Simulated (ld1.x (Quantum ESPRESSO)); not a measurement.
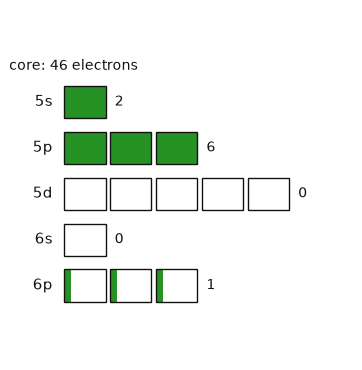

The valence shells of the reference configuration: a box for each of the 2l + 1 orbitals, shaded by the share of the shell that is filled, with the electron count at the right.

## Pseudopotential generation for Cs (part 1 of 2)

Caesium (Cs, Z = 55), core [Kr] 4d10, reference valence 5s2 5p6 5d0 6s0 6p1, valence charge 9. Computed at this level: PAW potential, PBEsol, scalar-relativistic, made with ld1.x (Quantum ESPRESSO) 7.5.

### Input file
```
 &input
   title='Cs', zed=55., rel=1, dft='PBESOL', iswitch=3,
   config='[Xe] 4f-2 5d0 6s0 6p1',
   nld=4, rlderiv=5.00, eminld=-4.0, emaxld=5.0, deld=0.02
 /
 &inputp
   pseudotype=3, lpaw=.true., tm=.true., lloc=-1, rcloc=2.25,
   nlcc=.false.,
   which_augfun='BESSEL', rmatch_augfun=2.40,
   file_pseudopw='Cs.UPF', file_wfcaegen='ae.wfc', file_wfcncgen='nc.wfc', file_beta='beta', file_chi='chi', file_wfcusgen='us.wfc'
 /
8
5S  1  0   2.00   0.00  2.35  2.70  0.0
6S  2  0   0.00   0.00  2.35  2.70  0.0
5P  2  1   6.00   0.00  2.75  2.85  0.0
6P  3  1   1.00   0.00  2.75  2.85  0.0
5D  3  2   0.00   0.00  3.40  4.60  0.0
5D  3  2   0.00   0.25  3.40  4.60  0.0
4F  4  3  -2.00   0.20  3.05  3.94  0.0
4F  4  3  -2.00   2.10  3.05  3.94  0.0
 &test
   configts(1)='5s2 5p6 5d0 6s0 6p1'
 /
```

### Input of the test run
```
 &input
   title='Cs', zed=55., rel=1, dft='PBESOL', iswitch=2,
   config='[Xe] 4f-2 5d0 6s0 6p1'
 /
 &test
   file_pseudo='Cs.UPF', nconf=8,
   configts(1)='5s2 5p6 5d0 6s0 6p1',
   configts(2)='5s2 5p6 5d0 6s1 6p0',
   configts(3)='5s2 5p6 5d0 6s0 6p0',
   configts(4)='5s2 5p6 5d0 6s0.5 6p0',
   configts(5)='5s2 5p5 5d0 6s1 6p0',
   configts(6)='5s2 5p6 5d0.5 6s0.5 6p0',
   configts(7)='5s1 5p6 5d0 6s1 6p0',
   configts(8)='5s2 5p6 5d1 6s0 6p0'
 /
```

Run as:
```bash
ld1.x < Cs.in > Cs.out
```

### Log
```
     Program LD1 v.7.5
     --------------------------- All-electron run ----------------------------

     Cs
     scalar relativistic calculation

     atomic number is 55.00
     dft =PBESOL   lsd =0 sic =0 latt =0  beta=0.20 tr2=1.0E-14
     Exchange-correlation= PBESOL
                           (   1   4  10   8   0   0   0)
     mesh =1251 r(mesh) = 101.25750 a.u. xmin = -7.00 dx = 0.01250
     1 Ry =  13.60569312 eV, c = 137.03599908

     n l     nl                  e(Ry)          e(Ha)          e(eV)
     1 0     1S 1( 2.00)     -2630.0976     -1315.0488    -35784.3014
     2 0     2S 1( 2.00)      -412.6606      -206.3303     -5614.5333
     2 1     2P 1( 6.00)      -370.2374      -185.1187     -5037.3367
     3 0     3S 1( 2.00)       -85.8499       -42.9249     -1168.0471
     3 1     3P 1( 6.00)       -72.2000       -36.1000      -982.3317
     4 0     4S 1( 2.00)       -16.2661        -8.1330      -221.3114
     4 1     4P 1( 6.00)       -11.9008        -5.9504      -161.9189
     3 2     3D 1(10.00)       -52.1535       -26.0767      -709.5844
     5 0     5S 1( 2.00)        -2.0636        -1.0318       -28.0767
     5 1     5P 1( 6.00)        -1.0878        -0.5439       -14.7997
     4 2     4D 1(10.00)        -5.5488        -2.7744       -75.4951
     5 2     5D 1( 0.00)        -0.0793        -0.0396        -1.0787
     6 0     6S 1( 0.00)        -0.1945        -0.0973        -2.6469
     6 1     6P 1( 1.00)        -0.0940        -0.0470        -1.2787

     final scf error:  7.6E-15 reached in  29 iterations

     Etot =  -15567.514152 Ry,   -7783.757076 Ha, -211806.820238 eV

     Ekin =   16401.420795 Ry,    8200.710398 Ha,  223152.698119 eV
     Encl =  -37674.315755 Ry,  -18837.157878 Ha, -512585.178782 eV
     Eh   =    6083.008617 Ry,    3041.504308 Ha,   82763.548501 eV
     Exc  =    -377.627808 Ry,    -188.813904 Ha,   -5137.888076 eV

     normalization and overlap integrals

     s(1S/1S) =  1.000000  <r> =   0.0261  <r2> =    0.0009  r(max) =   0.0169
     s(2S/2S) =  1.000000  <r> =   0.1122  <r2> =    0.0148  r(max) =   0.0947
     s(2P/2P) =  1.000000  <r> =   0.0982  <r2> =    0.0118  r(max) =   0.0765
     s(3S/3S) =  1.000000  <r> =   0.2992  <r2> =    0.1023  r(max) =   0.2739
     s(3P/3P) =  1.000000  <r> =   0.2971  <r2> =    0.1024  r(max) =   0.2672
     s(4S/4S) =  1.000000  <r> =   0.6949  <r2> =    0.5451  r(max) =   0.6409
     s(4P/4P) =  1.000000  <r> =   0.7397  <r2> =    0.6226  r(max) =   0.6738
     s(3D/3D) =  1.000000  <r> =   0.2736  <r2> =    0.0885  r(max) =   0.2215
     s(5S/5S) =  1.000000  <r> =   1.7380  <r2> =    3.4048  r(max) =   1.5375
     s(5P/5P) =  1.000000  <r> =   2.0740  <r2> =    4.9026  r(max) =   1.7863
     s(4D/4D) =  1.000000  <r> =   0.8370  <r2> =    0.8161  r(max) =   0.7172
     s(5D/5D) =  1.000000  <r> =   5.2961  <r2> =   35.9829  r(max) =   2.9822
     s(6S/6S) =  1.000000  <r> =   5.6543  <r2> =   36.5600  r(max) =   4.6189
     s(6P/6P) =  1.000000  <r> =   7.8309  <r2> =   69.0468  r(max) =   6.8907

     ------------------------ End of All-electron run ------------------------

     --------------------- Generating PAW atomic setup --------------------

      Generating local potential from pseudized AE potential:
      Matching radius rcloc =   2.2500

      Local pseudo, rcloc= 2.265 Estimated cut-off energy=     4.82 Ry

      Computing core charge for PAW:

       r > 1.26 : true rho core
       r < 1.26 : rho core = a sin(br)/r    a=  10.67  b=   2.16

      Integrated core pseudo-charge :   7.91
      Wfc-us  5S rcutus= 2.698  Estimated cut-off energy=     7.48 Ry
      Wfc-us  6S rcutus= 2.698  Estimated cut-off energy=    14.96 Ry
      Wfc-us  5P rcutus= 2.837  Estimated cut-off energy=    10.31 Ry
      Wfc-us  6P rcutus= 2.837  Estimated cut-off energy=    17.47 Ry
      Wfc-us  5D rcutus= 4.562  Estimated cut-off energy=     5.43 Ry
      Wfc-us  5D rcutus= 4.562  Estimated cut-off energy=     8.61 Ry
      Wfc-us  4F rcutus= 3.926  Estimated cut-off energy=     9.41 Ry
      Wfc-us  4F rcutus= 3.926  Estimated cut-off energy=    12.96 Ry

     Required augmentation: BESSEL   radius:    2.400000
     Suggested rho cutoff for augmentation:  26.59 Ry

     Estimated PAW energy = -409.287580 Ryd

     The PAW screened D coefficients
     4.56877     1.82287     0.00000     0.00000     0.00000     0.00000
     0.00000     0.00000
     1.82287     0.68582     0.00000     0.00000     0.00000     0.00000
     0.00000     0.00000
     0.00000     0.00000     0.83634     0.24915     0.00000     0.00000
     0.00000     0.00000
     0.00000     0.00000     0.24915     0.06177     0.00000     0.00000
     0.00000     0.00000
     0.00000     0.00000     0.00000     0.00000    -0.00588     0.02517
     0.00000     0.00000
     0.00000     0.00000     0.00000     0.00000     0.02517     0.03928
     0.00000     0.00000
     0.00000     0.00000     0.00000     0.00000     0.00000     0.00000
    -0.01057     0.04014
     0.00000     0.00000     0.00000     0.00000     0.00000     0.00000
     0.04014     0.20519

     The PAW descreened D coefficients (US)
     1.79672     0.51692     0.00000     0.00000     0.00000     0.00000
     0.00000     0.00000
     0.51692     0.11273     0.00000     0.00000     0.00000     0.00000
     0.00000     0.00000
     0.00000     0.00000     0.63066     0.05400     0.00000     0.00000
     0.00000     0.00000
     0.00000     0.00000     0.05400    -0.01481     0.00000     0.00000
     0.00000     0.00000
     0.00000     0.00000     0.00000     0.00000     0.72438     0.57735
     0.00000     0.00000
     0.00000     0.00000     0.00000     0.00000     0.57735     0.42877
     0.00000     0.00000
     0.00000     0.00000     0.00000     0.00000     0.00000     0.00000
     0.39243     0.42664
     0.00000     0.00000     0.00000     0.00000     0.00000     0.00000
     0.42664     0.51463

     ------------------- End of pseudopotential generation -------------------

     --------------------------- All-electron run ----------------------------

     Cs
     scalar relativistic calculation

     atomic number is 55.00
     dft = SLA  PW   PSX  PSC   lsd =0 sic =0 latt =0  beta=0.20 tr2=1.0E-14
     Exchange-correlation=  SLA  PW   PSX  PSC
                           (   1   4  10   8   0   0   0)
     mesh =1251 r(mesh) = 101.25750 a.u. xmin = -7.00 dx = 0.01250
     1 Ry =  13.60569312 eV, c = 137.03599908

     n l     nl                  e(Ry)          e(Ha)          e(eV)
     1 0     1S 1( 2.00)     -2630.0976     -1315.0488    -35784.3014
     2 0     2S 1( 2.00)      -412.6606      -206.3303     -5614.5333
     2 1     2P 1( 6.00)      -370.2374      -185.1187     -5037.3367
     3 0     3S 1( 2.00)       -85.8499       -42.9249     -1168.0471
     3 1     3P 1( 6.00)       -72.2000       -36.1000      -982.3317
     4 0     4S 1( 2.00)       -16.2661        -8.1330      -221.3114
     4 1     4P 1( 6.00)       -11.9008        -5.9504      -161.9189
     3 2     3D 1(10.00)       -52.1535       -26.0767      -709.5844
     5 0     5S 1( 2.00)        -2.0636        -1.0318       -28.0767
     5 1     5P 1( 6.00)        -1.0878        -0.5439       -14.7997
     4 2     4D 1(10.00)        -5.5488        -2.7744       -75.4951
     5 2     5D 1( 0.00)        -0.0793        -0.0396        -1.0787
     6 0     6S 1( 0.00)        -0.1945        -0.0973        -2.6469
     6 1     6P 1( 1.00)        -0.0940        -0.0470        -1.2787

     final scf error:  7.6E-15 reached in  29 iterations

     Etot =  -15567.514152 Ry,   -7783.757076 Ha, -211806.820238 eV

     Ekin =   16401.420795 Ry,    8200.710398 Ha,  223152.698119 eV
     Encl =  -37674.315755 Ry,  -18837.157878 Ha, -512585.178782 eV
     Eh   =    6083.008617 Ry,    3041.504308 Ha,   82763.548501 eV
     Exc  =    -377.627808 Ry,    -188.813904 Ha,   -5137.888076 eV

     normalization and overlap integrals

     s(1S/1S) =  1.000000  <r> =   0.0261  <r2> =    0.0009  r(max) =   0.0169
     s(2S/2S) =  1.000000  <r> =   0.1122  <r2> =    0.0148  r(max) =   0.0947
     s(2P/2P) =  1.000000  <r> =   0.0982  <r2> =    0.0118  r(max) =   0.0765
     s(3S/3S) =  1.000000  <r> =   0.2992  <r2> =    0.1023  r(max) =   0.2739
     s(3P/3P) =  1.000000  <r> =   0.2971  <r2> =    0.1024  r(max) =   0.2672
     s(4S/4S) =  1.000000  <r> =   0.6949  <r2> =    0.5451  r(max) =   0.6409
     s(4P/4P) =  1.000000  <r> =   0.7397  <r2> =    0.6226  r(max) =   0.6738
     s(3D/3D) =  1.000000  <r> =   0.2736  <r2> =    0.0885  r(max) =   0.2215
     s(5S/5S) =  1.000000  <r> =   1.7380  <r2> =    3.4048  r(max) =   1.5375
     s(5P/5P) =  1.000000  <r> =   2.0740  <r2> =    4.9026  r(max) =   1.7863
     s(4D/4D) =  1.000000  <r> =   0.8370  <r2> =    0.8161  r(max) =   0.7172
     s(5D/5D) =  1.000000  <r> =   5.2961  <r2> =   35.9829  r(max) =   2.9822
     s(6S/6S) =  1.000000  <r> =   5.6543  <r2> =   36.5600  r(max) =   4.6189
     s(6P/6P) =  1.000000  <r> =   7.8309  <r2> =   69.0468  r(max) =   6.8907

     ------------------------ End of All-electron run ------------------------

     Computing logarithmic derivative in   5.01000
     Message from routine run_pseudo:
     Warning: convergence not achieved
     Computing logarithmic derivative in   5.01000
     Computing the partial wave expansion
     R is outside the sphere for l=    0 j= 0.00
     R is outside the sphere for l=    0 j= 0.00
     R is outside the sphere for l=    1 j= 0.00
     R is outside the sphere for l=    1 j= 0.00
     R is outside the sphere for l=    2 j= 0.00
     R is outside the sphere for l=    2 j= 0.00
     R is outside the sphere for l=    3 j= 0.00
     R is outside the sphere for l=    3 j= 0.00

     ---------------------- Testing the pseudopotential ----------------------

     Cs
     scalar relativistic calculation

     atomic number is 55.00   valence charge is  9.00
     dft = SLA  PW   PSX  PSC   lsd =0 sic =0 latt =0  beta=0.20 tr2=1.0E-14
     mesh =1251 r(mesh) = 101.25750 xmin = -7.00 dx = 0.01250

     n l     nl             e AE (Ry)        e PS (Ry)    De AE-PS (Ry)
     1 0     5S   1( 2.00)       -2.06360       -2.06360       -0.00000
     2 1     5P   1( 6.00)       -1.08776       -1.08776       -0.00000
     3 2     5D   1( 0.00)       -0.07929       -0.07928       -0.00000
     2 0     6S   1( 0.00)       -0.19454       -0.19454       -0.00000
     3 1     6P   1( 1.00)       -0.09398       -0.09398       -0.00000

     eps = 1.1E-12  iter =201

     Etot =  -15567.514152 Ry,   -7783.757076 Ha, -211806.820238 eV
     Etotps =  -409.287580 Ry,    -204.643790 Ha,   -5568.641215 eV

     Ekin =      73.609291 Ry,      36.804646 Ha,    1001.505430 eV
     Encl =    -136.748221 Ry,     -68.374110 Ha,   -1860.554324 eV
     Ehrt =      31.479167 Ry,      15.739584 Ha,     428.295887 eV
     Ecxc =    -377.627818 Ry,    -188.813909 Ha,   -5137.888208 eV

     ---------------------- End of pseudopotential test ----------------------
```

### Output of the test run (extracts)
```
     ---------------------- Testing the pseudopotential ----------------------

     Cs
     scalar relativistic calculation

     atomic number is 55.00   valence charge is  9.00
     dft =SLA  PW   PSX  PSC   lsd =0 sic =0 latt =0  beta=0.20 tr2=1.0E-14
     mesh =1251 r(mesh) = 101.25750 xmin = -7.00 dx = 0.01250

     n l     nl             e AE (Ry)        e PS (Ry)    De AE-PS (Ry)
     1 0     5S   1( 2.00)       -2.06360       -2.06360       -0.00000
     2 1     5P   1( 6.00)       -1.08776       -1.08776       -0.00000
     3 2     5D   1( 0.00)       -0.07929       -0.07928       -0.00000
     2 0     6S   1( 0.00)       -0.19454       -0.19454       -0.00000
     3 1     6P   1( 1.00)       -0.09398       -0.09398       -0.00000

     eps = 2.3E-11  iter =201

     Etot =  -15567.514152 Ry,   -7783.757076 Ha, -211806.820239 eV
     Etotps =  -409.287580 Ry,    -204.643790 Ha,   -5568.641215 eV

     Ekin =      73.609291 Ry,      36.804646 Ha,    1001.505430 eV
     Encl =    -136.748221 Ry,     -68.374110 Ha,   -1860.554324 eV
     Ehrt =      31.479167 Ry,      15.739584 Ha,     428.295887 eV
     Ecxc =    -377.627818 Ry,    -188.813909 Ha,   -5137.888208 eV

     ---------------------- End of pseudopotential test ----------------------

     ---------------------- Testing the pseudopotential ----------------------

     Cs
     scalar relativistic calculation

     atomic number is 55.00   valence charge is  9.00
     dft =SLA  PW   PSX  PSC   lsd =0 sic =0 latt =0  beta=0.20 tr2=1.0E-14
     mesh =1251 r(mesh) = 101.25750 xmin = -7.00 dx = 0.01250

     n l     nl             e AE (Ry)        e PS (Ry)    De AE-PS (Ry)
     1 0     5S   1( 2.00)       -1.96889       -1.96872       -0.00017
     2 1     5P   1( 6.00)       -0.99555       -0.99543       -0.00012
     3 2     5D   1( 0.00)       -0.02761       -0.02763        0.00002
     2 0     6S   1( 1.00)       -0.15313       -0.15313        0.00000
     3 1     6P   1( 0.00)       -0.05341       -0.05340       -0.00001

     eps = 3.5E-11  iter =201

     Etot =  -15567.613527 Ry,   -7783.806764 Ha, -211808.172310 eV
     Etotps =  -409.386950 Ry,    -204.693475 Ha,   -5569.993204 eV
     dEtot_ae =      -0.099375 Ry
     dEtot_ps =      -0.099369 Ry,   Delta E=      -0.000006 Ry

     Ekin =      73.786706 Ry,      36.893353 Ha,    1003.919277 eV
     Encl =    -137.765847 Ry,     -68.882924 Ha,   -1874.399842 eV
     Ehrt =      32.281149 Ry,      16.140574 Ha,     439.207401 eV
     Ecxc =    -377.688957 Ry,    -188.844478 Ha,   -5138.720040 eV

     ---------------------- End of pseudopotential test ----------------------

     ---------------------- Testing the pseudopotential ----------------------

     Cs
     scalar relativistic calculation

     atomic number is 55.00   valence charge is  9.00
     dft =SLA  PW   PSX  PSC   lsd =0 sic =0 latt =0  beta=0.20 tr2=1.0E-14
     mesh =1251 r(mesh) = 101.25750 xmin = -7.00 dx = 0.01250

     n l     nl             e AE (Ry)        e PS (Ry)    De AE-PS (Ry)
     1 0     5S   1( 2.00)       -2.35063       -2.35066        0.00003
     2 1     5P   1( 6.00)       -1.37329       -1.37330        0.00001
     3 2     5D   1( 0.00)       -0.31799       -0.31838        0.00039
     2 0     6S   1( 0.00)       -0.40595       -0.40595        0.00000
     3 1     6P   1( 0.00)       -0.24541       -0.24541       -0.00000

     eps = 1.5E-11  iter =201

     Etot =  -15567.334831 Ry,   -7783.667416 Ha, -211804.380460 eV
     Etotps =  -409.108237 Ry,    -204.554119 Ha,   -5566.201132 eV
     dEtot_ae =       0.179320 Ry
     dEtot_ps =       0.179343 Ry,   Delta E=      -0.000022 Ry

     Ekin =      73.409653 Ry,      36.704827 Ha,     998.789216 eV
     Encl =    -134.091225 Ry,     -67.045612 Ha,   -1824.404053 eV
     Ehrt =      29.068079 Ry,      14.534040 Ha,     395.491365 eV
     Ecxc =    -377.494745 Ry,    -188.747373 Ha,   -5136.077659 eV

     ---------------------- End of pseudopotential test ----------------------

     ---------------------- Testing the pseudopotential ----------------------

     Cs
     scalar relativistic calculation

     atomic number is 55.00   valence charge is  9.00
     dft =SLA  PW   PSX  PSC   lsd =0 sic =0 latt =0  beta=0.20 tr2=1.0E-14
     mesh =1251 r(mesh) = 101.25750 xmin = -7.00 dx = 0.01250

     n l     nl             e AE (Ry)        e PS (Ry)    De AE-PS (Ry)
     1 0     5S   1( 2.00)       -2.14712       -2.14703       -0.00009
     2 1     5P   1( 6.00)       -1.17247       -1.17240       -0.00007
     3 2     5D   1( 0.00)       -0.16106       -0.16103       -0.00004
     2 0     6S   1( 0.50)       -0.27669       -0.27669        0.00001
     3 1     6P   1( 0.00)       -0.15218       -0.15217       -0.00001

     eps = 3.5E-11  iter =201

     Etot =  -15567.506433 Ry,   -7783.753216 Ha, -211806.715214 eV
     Etotps =  -409.279849 Ry,    -204.639925 Ha,   -5568.536032 eV
     dEtot_ae =       0.007719 Ry
     dEtot_ps =       0.007731 Ry,   Delta E=      -0.000012 Ry

     Ekin =      73.650018 Ry,      36.825009 Ha,    1002.059545 eV
     Encl =    -136.076928 Ry,     -68.038464 Ha,   -1851.420922 eV
     Ehrt =      30.740642 Ry,      15.370321 Ha,     418.247742 eV
     Ecxc =    -377.593582 Ry,    -188.796791 Ha,   -5137.422396 eV

     ---------------------- End of pseudopotential test ----------------------

     ---------------------- Testing the pseudopotential ----------------------

     Cs
     scalar relativistic calculation

     atomic number is 55.00   valence charge is  9.00
     dft =SLA  PW   PSX  PSC   lsd =0 sic =0 latt =0  beta=0.20 tr2=1.0E-14
     mesh =1251 r(mesh) = 101.25750 xmin = -7.00 dx = 0.01250

     n l     nl             e AE (Ry)        e PS (Ry)    De AE-PS (Ry)
     1 0     5S   1( 2.00)       -2.66494       -2.66539        0.00044
     2 1     5P   1( 5.00)       -1.65236       -1.65215       -0.00022
     3 2     5D   1( 0.00)       -0.49588       -0.55234        0.05646  !
     2 0     6S   1( 1.00)       -0.54078       -0.54102        0.00024
     3 1     6P   1( 0.00)       -0.35706       -0.35700       -0.00006

     eps = 9.5E-13  iter =201

     Etot =  -15566.298417 Ry,   -7783.149209 Ha, -211790.279324 eV
     Etotps =  -408.071540 Ry,    -204.035770 Ha,   -5552.096150 eV
     dEtot_ae =       1.215735 Ry
     dEtot_ps =       1.216040 Ry,   Delta E=      -0.000305 Ry

     Ekin =      71.961597 Ry,      35.980799 Ha,     979.087411 eV
     Encl =    -129.771279 Ry,     -64.885640 Ha,   -1765.628200 eV
     Ehrt =      26.696395 Ry,      13.348197 Ha,     363.222954 eV
     Ecxc =    -376.958253 Ry,    -188.479127 Ha,   -5128.778316 eV

     ---------------------- End of pseudopotential test ----------------------

     ---------------------- Testing the pseudopotential ----------------------

     Cs
     scalar relativistic calculation

     atomic number is 55.00   valence charge is  9.00
     dft =SLA  PW   PSX  PSC   lsd =0 sic =0 latt =0  beta=0.20 tr2=1.0E-14
     mesh =1251 r(mesh) = 101.25750 xmin = -7.00 dx = 0.01250

     n l     nl             e AE (Ry)        e PS (Ry)    De AE-PS (Ry)
     1 0     5S   1( 2.00)       -1.97226       -1.97266        0.00041
     2 1     5P   1( 6.00)       -0.99995       -1.00024        0.00029
     3 2     5D   1( 0.50)       -0.03331       -0.03336        0.00005
     2 0     6S   1( 0.50)       -0.15583       -0.15586        0.00003
     3 1     6P   1( 0.00)       -0.06038       -0.06038        0.00000

     eps = 8.5E-12  iter =201

     Etot =  -15567.551536 Ry,   -7783.775768 Ha, -211807.328876 eV
     Etotps =  -409.324934 Ry,    -204.662467 Ha,   -5569.149444 eV
     dEtot_ae =      -0.037384 Ry
     dEtot_ps =      -0.037354 Ry,   Delta E=      -0.000030 Ry

     Ekin =      73.578434 Ry,      36.789217 Ha,    1001.085595 eV
     Encl =    -137.459786 Ry,     -68.729893 Ha,   -1870.235660 eV
     Ehrt =      32.245059 Ry,      16.122529 Ha,     438.716377 eV
     Ecxc =    -377.688642 Ry,    -188.844321 Ha,   -5138.715757 eV

     ---------------------- End of pseudopotential test ----------------------
```

(Continued in part 2.) Outcome of the run: generated.

Time and hardware: the run behind this took 11 s of wall time on one thread (processor not recorded).
